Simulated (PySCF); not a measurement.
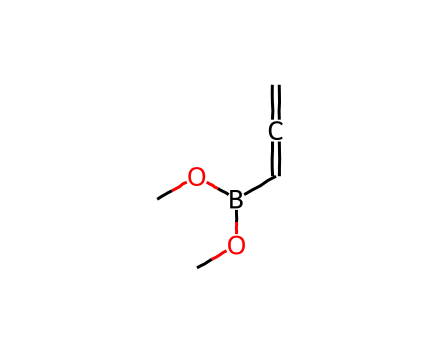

Transcribe the drawing into SMILES.

Answer. C=C=CB(OC)OC

Give the formula, hydrogens included.

Answer. C5H9BO2.

The parts below concern this one geometry. Atoms keep their numbers from picture to picture. The geometry was computed by an optimisation with PBE0-D3(BJ)/def2-SVP. No frequency run is at hand to confirm it as a minimum.

**Geometry**

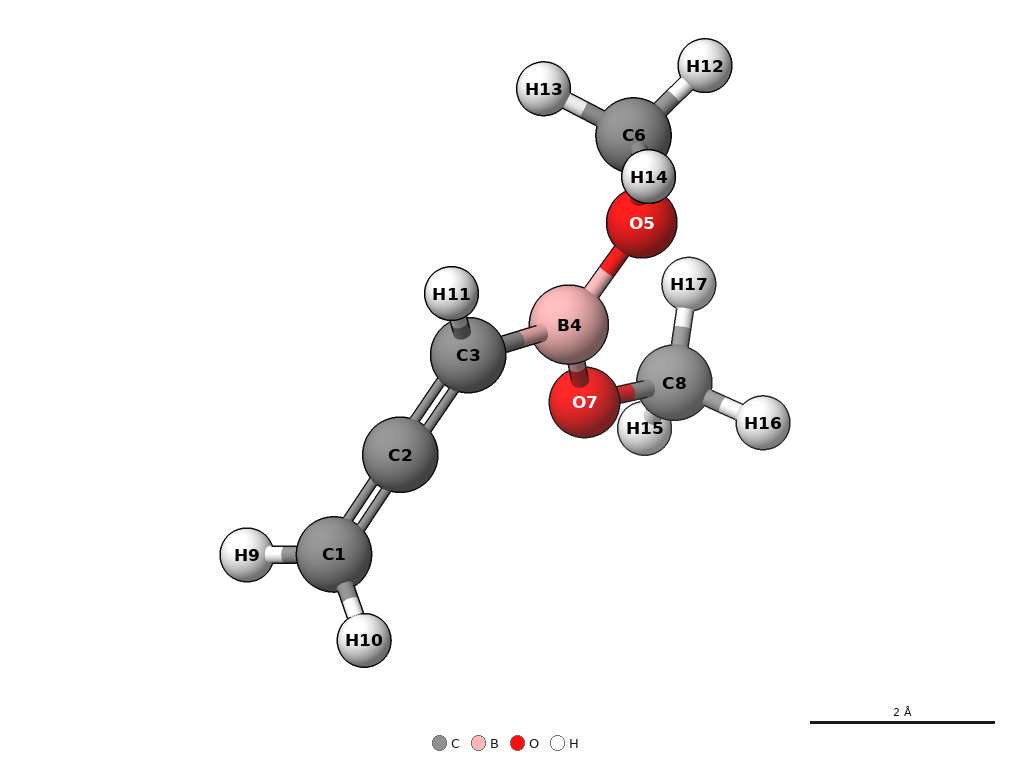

Numbered structure. No frequency run is at hand to confirm it as a minimum.

List the bonds and their lengths.

```
  bond  length (Å)   order
 C1–C2       1.306  double
 C1–H9       1.095  single
C1–H10       1.095  single
 C2–C3       1.314  double
 C3–B4       1.566  single
C3–H11       1.098  single
 B4–O5       1.365  single
 B4–O7       1.355  single
 O5–C6       1.399  single
C6–H12       1.100  single
C6–H13       1.103  single
C6–H14       1.103  single
 O7–C8       1.402  single
C8–H15       1.100  single
C8–H16       1.103  single
C8–H17       1.101  single
```

**NMR shielding**

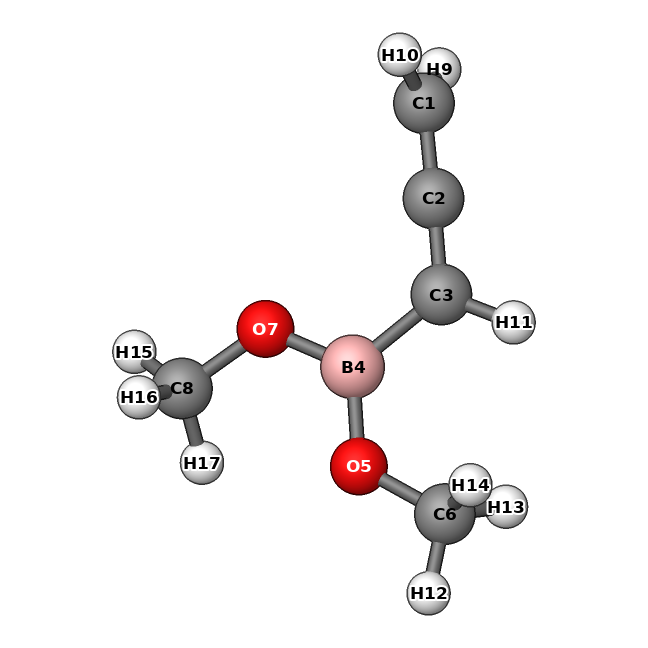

No frequency run is at hand to confirm it as a minimum. Properties computed with GIAO B3LYP/pcSseg-1 NMR shielding, non-relativistic, gas phase (PySCF 2.14.0). Principal shieldings σ11 ≤ σ22 ≤ σ33, span Ω = σ33 − σ11, skew κ = 3(σiso − σ22)/Ω.

Which O atom has the most anisotropic shielding?

Answer. O5, with a span of 263 ppm.

Give the shielding tensors of the O atoms.

| atom | σ11 | σ22 | σ33 | σiso | Ω | κ |
| --- | --- | --- | --- | --- | --- | --- |
| O5 | 77.3 | 272.6 | 340.6 | 230.2 | 263.2 | −0.48 |
| O7 | 99.3 | 259.4 | 338.5 | 232.4 | 239.2 | −0.34 |

Shieldings and span in ppm.

**Charges**

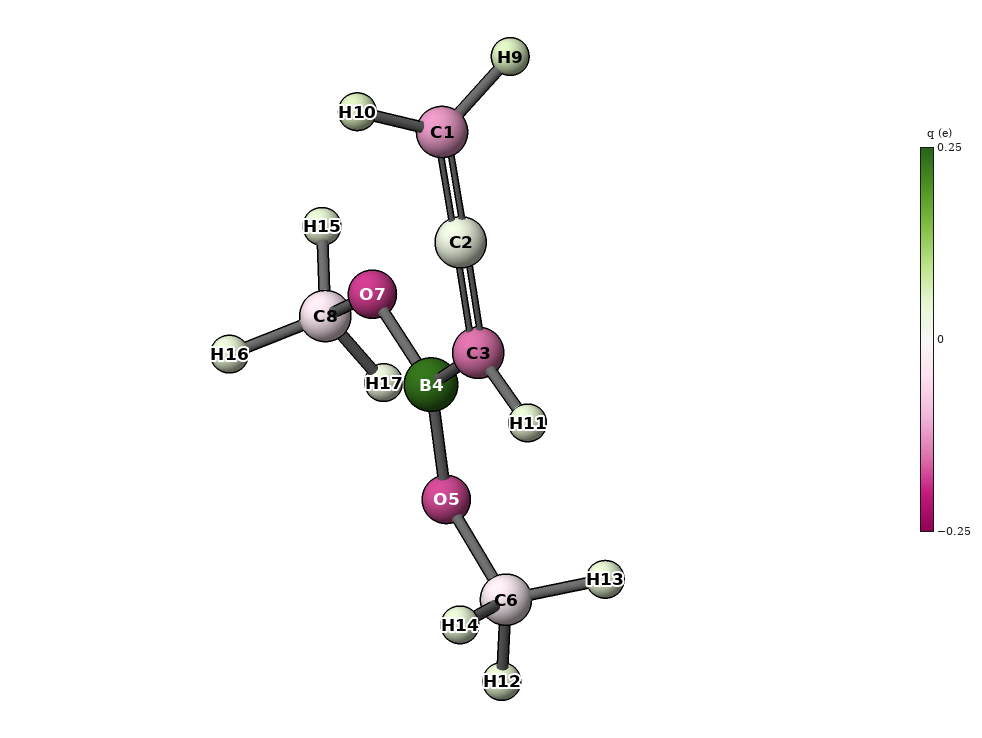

Atoms are coloured by their Hirshfeld charges. No frequency run is at hand to confirm it as a minimum. Method: PBE0/pcSseg-1, gas phase (PySCF 2.14.0).

List the Hirshfeld charges.

```csv
atom,value (e)
C1,−0.12
C2,0.03
C3,−0.15
B4,0.23
O5,−0.17
C6,−0.03
O7,−0.18
C8,−0.03
H9,0.06
H10,0.06
H11,0.05
H12,0.05
H13,0.04
H14,0.04
H15,0.05
H16,0.04
H17,0.04
```

**Levels of theory compared**

No frequency run is at hand to confirm it as a minimum. Program: PySCF 2.14.0.

Compare HOMO energy (eV), HOMO–LUMO gap (eV) at these levels: B3LYP/def2-SVPD; B3LYP/def2-SVPD in benzene (IEF-PCM); B3LYP/pcJ-1; B3LYP/pcSseg-1; PBE0/pcSseg-1; PBE0/pcSseg-1 in benzene (IEF-PCM); PBE0/pcSseg-1 in chloroform (IEF-PCM).

```tsv
level	HOMO energy (eV)	HOMO–LUMO gap (eV)
B3LYP/def2-SVPD	−7.19	6.38
B3LYP/def2-SVPD in benzene (IEF-PCM)	−7.23	6.41
B3LYP/pcJ-1	−7.12	6.40
B3LYP/pcSseg-1	−7.12	6.41
PBE0/pcSseg-1	−7.37	6.85
PBE0/pcSseg-1 in benzene (IEF-PCM)	−7.44	6.87
PBE0/pcSseg-1 in chloroform (IEF-PCM)	−7.49	6.89
```

**Spin–spin coupling**

No frequency run is at hand to confirm it as a minimum. Properties computed with B3LYP/pcJ-1 indirect spin-spin coupling, non-relativistic, gas phase (PySCF 2.14.0). Isotopes: 11B, 13C, 1H, 17O.

Give the spin–spin coupling constants of these pairs, with the number of bonds between them: C3/B4, B4/O7, B4/O5, B4/C6, B4/H11, C1/B4, B4/H13, B4/H14, B4/H15, B4/H12, B4/H17.

```csv
pair,bonds apart,J (Hz)
"C3, B4",1,94.7
"B4, O7",1,−14.5
"B4, O5",1,−13.6
"B4, C6",2,0.8
"B4, H11",2,−4.0
"C1, B4",3,3.8
"B4, H13",3,0.7
"B4, H14",3,1.0
"B4, H15",3,6.2
"B4, H12",3,8.4
"B4, H17",3,2.7
```

Wall-clock times with 17 atoms in the input: B3LYP/pcSseg-1 NMR shielding, 41 s; PBE0/pcSseg-1 NMR shielding (3 runs), 42 to 57 s each; B3LYP/pcJ-1 indirect spin-spin coupling, 2.7 min; PBE0-D3(BJ)/def2-SVP geometry optimisation, 3.3 min; TDDFT B3LYP/def2-SVPD (2 runs), 74 s to 8.1 min each. They ran on one thread of Arm Neoverse N1. Each time covers all that its run computed. The hosts were shared with other jobs, which can slow a run.
